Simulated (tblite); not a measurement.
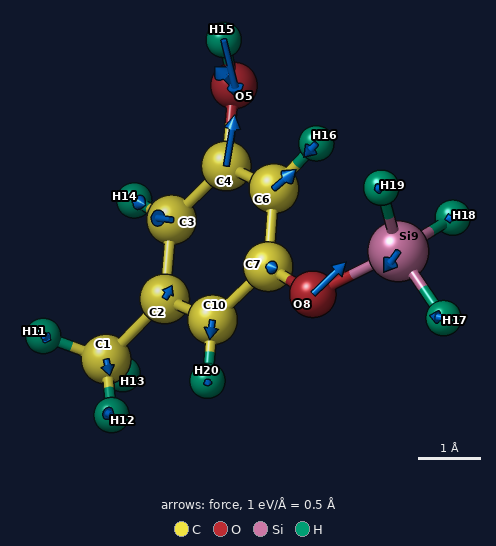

Starting geometry of C$_{7}$H$_{10}$O$_{2}$Si with the computed forces as blue arrows. Style: ball-and-stick. Shown from a free direction.

Level of theory: GFN2-xTB geometry optimisation, gas phase in tblite. 

Is this structure relaxed? If not, where do the atoms go?

Answer. It isn't relaxed: the largest force vector, on H15, is 2.30 eV/Å. The final displacements follow the starting forces only in part (cosine between the two patterns 0.37). Over 85 geometry steps the energy falls by 13.0 kcal/mol. The atom that moves furthest after the best rigid fit is H15 (0.59 Å). By element the largest moves are H 0.59 Å, O 0.30 Å, C 0.16 Å, Si 0.03 Å. Among the contacts that change: O8–Si9 1.707 → 1.623 Å, O5–H15 1.024 → 0.965 Å, C4–O5 1.406 → 1.361 Å, Si9–H17 1.479 → 1.453 Å. Among the angles between lasting bonds that change: O8–Si9–H17 106.9° → 99.4°, C7–O8–Si9 128.0° → 134.3°, H17–Si9–H18 107.2° → 113.4°. Among other motions, torsion angles change about C4–O5 by about 55°, O8–Si9 by about 25°. Cost: 0.75 s on 1 thread of Arm Neoverse V1, on a shared host.
